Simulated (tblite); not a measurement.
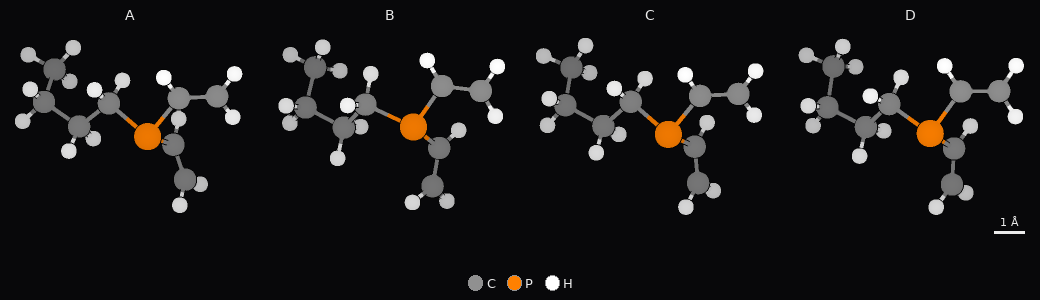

4 geometries from one relaxation of C$_{8}$H$_{15}$P, in shuffled order. Style: ball-and-stick. Shown from a free direction.

Computed with GFN2-xTB geometry optimisation, gas phase in tblite 0.8.0. 

Question: Order the frames from highest to lowest energy.

Answer: B, D, C, A. They are steps 0, 35, 83, 156, at +89.6 kJ/mol, +5.83 kJ/mol, +1.62 kJ/mol relative to the last. An H atom moves most after the best rigid fit: 0.95 Å. By element the largest moves are H 0.95 Å, C 0.49 Å, P 0.44 Å. Near-neighbour distances that change, for instance: C–C 1.486 → 1.524 Å, C–H 1.127 → 1.093 Å, C–C 1.355 → 1.322 Å, C–H 1.060 → 1.086 Å. Bond angles that change, for instance: C–P–C 113.2° → 97.5°, C–P–C 109.6° → 98.4°, C–C–P 115.7° → 125.0°. Groups turn about C–P by about 35°, C–P by about 30°. After 156 geometry steps the energy has fallen by 89.6 kJ/mol. Cost: 1.4 s on 1 thread of Arm Neoverse V2 (shared host).
